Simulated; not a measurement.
# I(V) of Hf(0001) + 1 layer Sc(0001) / 4.0 Å vacuum / Hf(0001), part 2 of 2

Wanted: I(V), the biased transmission and the potential profile of Hf(0001) + 1 layer Sc(0001) / 4.0 Å vacuum / Hf(0001).

unnamed code; plane-wave DFT, PBE, PAW files; density and current solved under bias between two reservoirs (Landauer), atoms on ideal sites; PAW set soft_1.

So far: Set-up; Current against voltage.

## Step 2: Current against voltage (continued)

The open channels of the leads at 0 V, zone mean by energy, zero at the Fermi level:

```
energy (eV)  channels left  channels right
     -0.288          0.539           0.539
     -0.252          0.539           0.492
     -0.216          0.633           0.633
     -0.180          0.539           0.492
     -0.144          0.562           0.562
     -0.108          0.656           0.656
     -0.072          0.656           0.656
     -0.036          0.656           0.656
      0.000          0.664           0.711
      0.036          0.711           0.711
      0.072          0.758           0.758
      0.108          0.734           0.734
      0.144          0.734           0.734
      0.180          0.824           0.824
      0.216          0.828           0.828
      0.252          0.898           0.898
      0.288           1.04            1.04
```

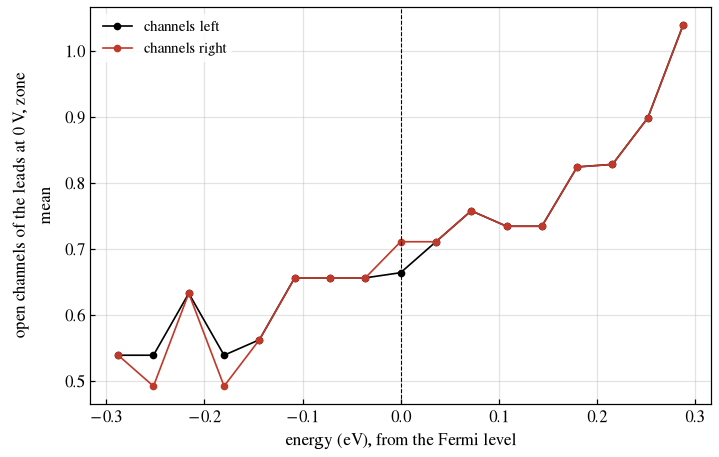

Open channels of the leads at 0 V, zone mean, plotted against energy.

Table of Hartree potential energy less that at 0 V, planar mean by z:

```
z (Å)  0.5 V (eV)  -0.5 V (eV)  1 V (eV)  -1 V (eV)
    0    -0.00691       0.0108   -0.0148     0.0107
   10       0.246       -0.237     0.489     -0.486
   20       0.231       -0.206     0.453     -0.422
   30       0.114       -0.143     0.161     -0.234
   40      -0.188        0.191    -0.350      0.387
   50      -0.246        0.256    -0.488      0.497
   60      -0.257        0.267    -0.517      0.521
```

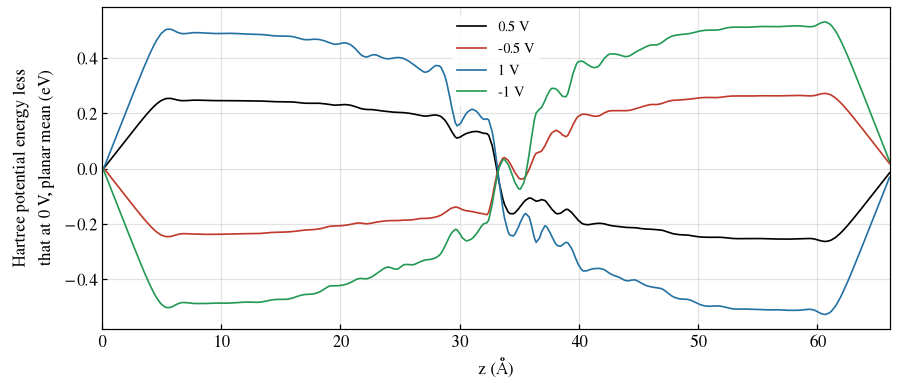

Hartree potential energy less that at 0 V, planar mean, plotted against z.

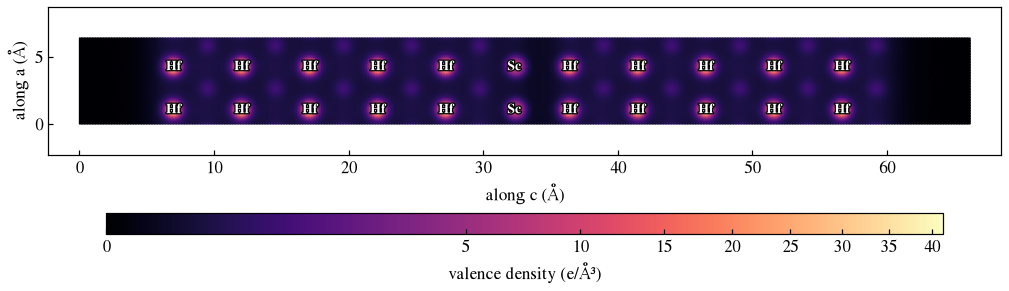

Valence density in the ca plane at fractional y = 0.667, with atoms of Hf and Sc within 0.2 Å of it. It is the smooth field of the valence electrons, not physical close to the nuclei. The colour scale is stretched toward low values.

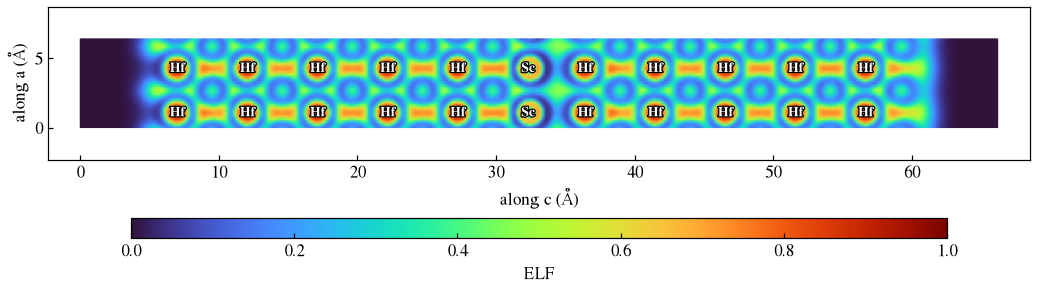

ELF in the ca plane at fractional y = 0.667, with atoms of Hf and Sc within 0.2 Å of it. It is the smooth field of the valence electrons, not physical close to the nuclei.

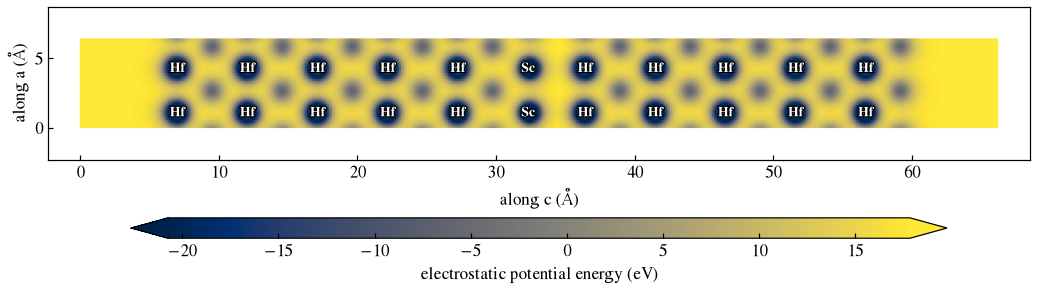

Electrostatic potential energy in the ca plane at fractional y = 0.667, with atoms of Hf and Sc within 0.2 Å of it. With pseudopotentials it is smooth inside the atoms' cores, unlike the true potential.

The biased cycles converged, and the potential of a lead differs from one period to the next by at most 155 meV, more than the few hundredths of an eV wanted.

By hand: at 1 V the transmission averages 0.0475 per spin between −V/2 and V/2, so I ≈ G0 T V = 7.748×10⁻⁵ S × 0.0475 × 1 V = 3.7e-6 A, against 3.6e-6 A from the program's sum.

## Step 3: Differences of the sweep

This step: plane-wave DFT, PBE, PAW files; density and current solved under bias between two reservoirs (Landauer), differences of the sweep; PAW set soft_1.

Table of dI/dV by differences by bias:

```
bias (V)  dI/dV by differences (G0 a cell)
  -0.750                            0.0627
  -0.250                            0.0526
   0.250                            0.0319
   0.750                            0.0617
```

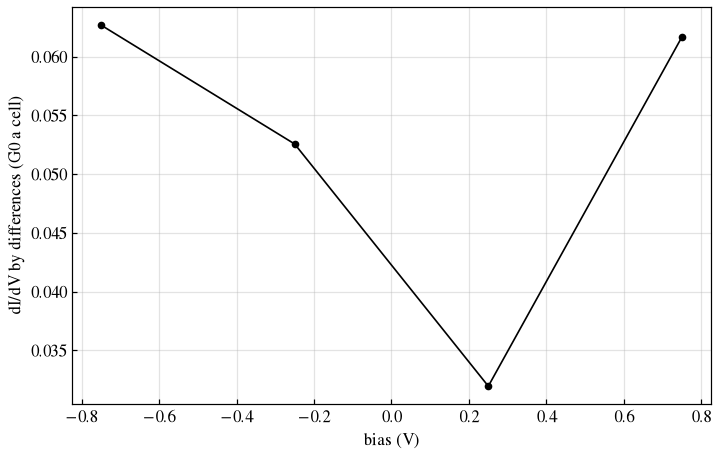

dI/dV by differences against bias.

Rectification, by row:

```
|V| (V)  I(+V) / |I(-V)|
    0.5           0.6078
      1           0.8124
```

## Step 4: Results

```
conductance at 0 V        : 7.3e13 S/m²
current density at -1 V   : -5.04e13 A/m²
current density at -0.5 V : -2.30e13 A/m²
current density at 0.5 V  : 1.40e13 A/m²
current density at 1 V    : 4.10e13 A/m²
voltage drop at 1 V       : 0.824 V
```

The junction passes 4.1e13 A/m² at 1 V and has a conductance of 7.3e13 S/m² at 0 V. With 0.084 G0 per surface cell the junction lies between tunnelling and contact. 82.4 % of the bias falls between the cuts in the two leads at 1 V, the rest at the reservoirs. The conductance at 0 V is 2.6 times I/V at 0.5 V: the 0 V transmission averaged over ±0.25 eV is 0.082; the step from there to 0.032 is the change of the transmission under bias. The leads' potential fails to repeat by up to 155 meV, more than the few hundredths of an eV wanted. On every other k-point the current differs by up to 50 % (at 1 V), so these currents give the order of magnitude alone. Spin-orbit coupling is left out, which matters for Hf. Sc(0001) is compressed by 3.4 % in plane to fit Hf(0001).

Measured cost of a run of the study that this comes from (SCF and current under bias, PBE, Hf20Sc, 21 atoms, k-mesh 7×7×1, cutoff 420 eV): 17 min on 4 threads of Intel Xeon Platinum 8559C (Emerald Rapids), shared host.

[Logs are printed without paths, hosts, clocks, repeated set-up lines and the standing remarks that a program may print on its own settings, such as how far it seeks lower states.]

[Hosts, paths, dates, database ids (printed as entryN), source tags and the programs' standing remarks are cut or masked in the printed files.]
